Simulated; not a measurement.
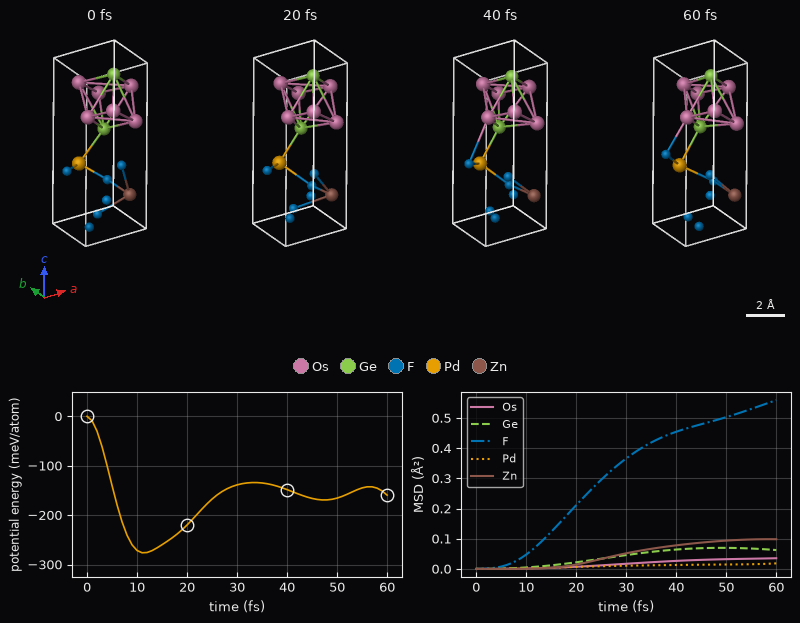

A Born-Oppenheimer molecular dynamics run of an interface cell of composition ZnGe₂Os₆PdF₆ (16 atoms in the cell), 60 fs long. Frames and the history of the run. Style: ball-and-stick. Shown: the reduced simulation cell, from a free direction. Bonds to atoms that aren't drawn are left out. Lengths and directions refer to the drawn axes.

Computed with DFT, PAW plane waves, PBEsol. Run with plane-wave cutoff 420 eV; k-point mesh 3 × 3 × 2; Gaussian smearing 0.1 eV; Nosé-Hoover thermostat (NVT); set temperature 1200 K; time step 1 fs.

**Describe the run.**

The mean temperature in the second half is 1917 K (standard deviation 125 K). That is above the set 1200 K, because the structure releases potential energy faster than the thermostat removes it. The potential energy in the second half lies on average 151 meV per atom below the first frame. The first frame is far from relaxed (forces up to 13.5 eV/Å), so much of the motion is the structure settling. In the second half of the run the atoms are, in the root-mean-square, this far from where they began (common drift taken out): F 0.69 Å, Zn 0.29 Å, Ge 0.25 Å, Os 0.17 Å, Pd 0.12 Å. The run lasts only 60 fs, too short to tell vibration from diffusion. The conserved quantity stays between −1.3 and 0 meV per atom of its start. A straight-line fit has a slope that amounts to +0.16 meV per atom over 60 fs (under 0.1 % of the mean kinetic energy), and the ripple about it is 0.3 % of the kinetic energy's fluctuation. With a drift under 2 % and a ripple under 7 %, the integration is accurate.

Limits of the set-up: the k-point mesh is coarse for a cell with partly filled bands.

The run took roughly 40 core-minutes on a shared host.
